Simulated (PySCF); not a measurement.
## Electronic structure of C$_{5}$H$_{14}$O$_{3}$Si$_{2}$ in real space

```xyz
24

C    -2.1857    1.6649    0.6293
Si   -1.4181    0.0562    0.0835
C    -0.5455    0.2188   -1.5697
C    -2.6869   -1.3227    0.0018
O    -0.3026   -0.3205    1.2938
C     0.6800   -1.2834    1.1891
C     1.9681   -0.8245    0.5333
O     2.8367   -1.5898    0.1922
O     2.0782    0.4927    0.3830
Si    3.5231    1.0601   -0.3595
H    -2.6460    1.5553    1.6233
H    -2.9654    1.9942   -0.0751
H    -1.4213    2.4542    0.6944
H    -1.2770    0.3993   -2.3737
H     0.0080   -0.6974   -1.8324
H     0.1683    1.0557   -1.5584
H    -3.1780   -1.4573    0.9781
H    -2.2238   -2.2823   -0.2789
H    -3.4664   -1.1012   -0.7446
H     0.3674   -2.1942    0.6420
H     0.9687   -1.6286    2.1992
H     4.7038    0.7187    0.4751
H     3.3144    2.5315   -0.3940
H     3.6352    0.5181   -1.7391
```

Geometry: PBE0-D3(BJ)/def2-SVP.

Theory: PySCF, PBE0/pcSseg-1, SCF density, gas phase, non-relativistic.

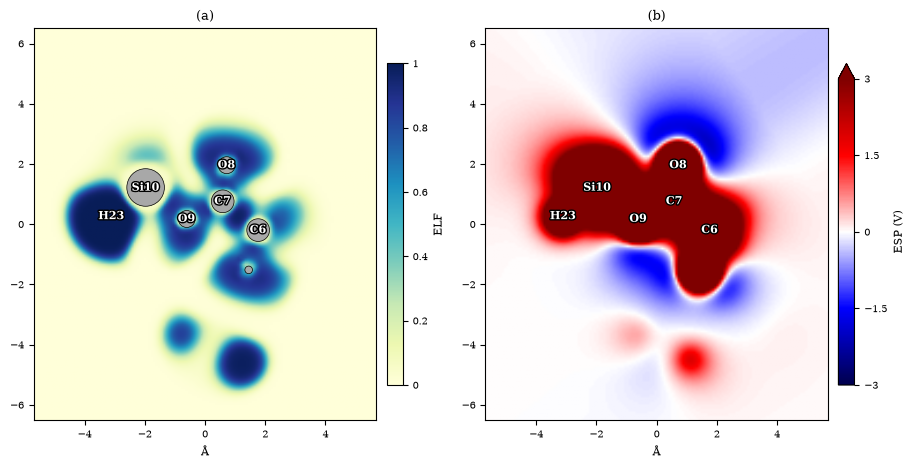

Figure 1. (a) electron localisation function; (b) molecular electrostatic potential on the plane of atoms C6, C7 and O8. Grey discs cover the atomic cores in the ELF map.

**Interpret the plot.**

- The plane passes through C, O, Si and H nuclei.
- C–O (1.21 Å): the ELF peaks at about 0.85 between the atoms: a multiple bond.
- C–C (1.52 Å): the ELF peaks at about 0.95 between the atoms (localised, covalent bonding).
- C–O (1.33 Å): the ELF peaks at about 0.85 between the atoms, as expected for a shared but strongly polarised pair.
- The ELF also peaks beside O5 and O8, away from the bonds: lone-pair regions.
- In this plane, outside the dense part of the molecule, the potential is most negative (−2.0 V) near O8.

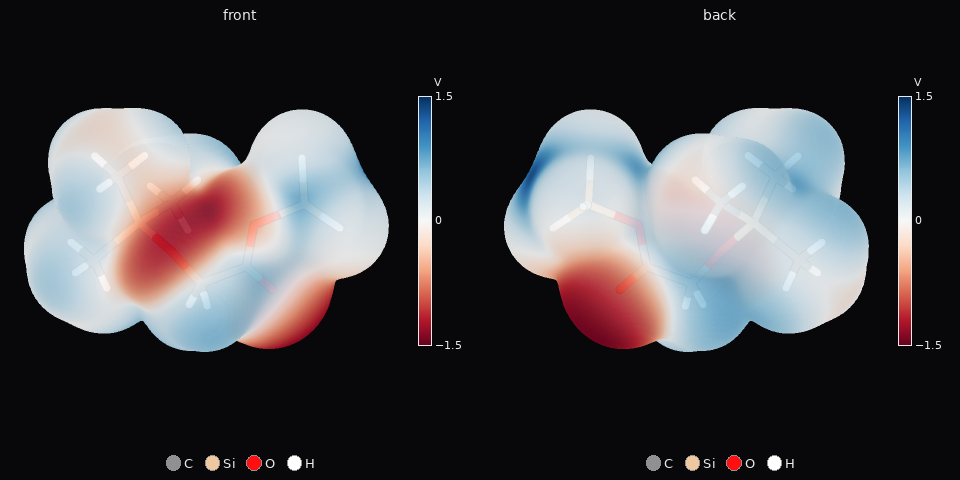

Figure 2. The electrostatic potential painted on the density surface at 0.001 e/bohr³, seen from the front and from behind; the colour scale runs from red (negative) to blue (positive).

**Describe the electrostatic potential map.**

The most negative region (about −1.4 V, or −32 kcal/mol for a unit charge) lies over O8, the most positive (about +1.2 V, or +28 kcal/mol for a unit charge) over Si10. O8 is a likely acceptor of a hydrogen bond.

Timing: a run of the PBE0/pcSseg-1 NMR shielding calculation behind this (24 atoms in its input) needed 69 s (wall time) on one thread of Arm Neoverse V2, with a peak memory of 1.3 GiB. The host was shared with other jobs.
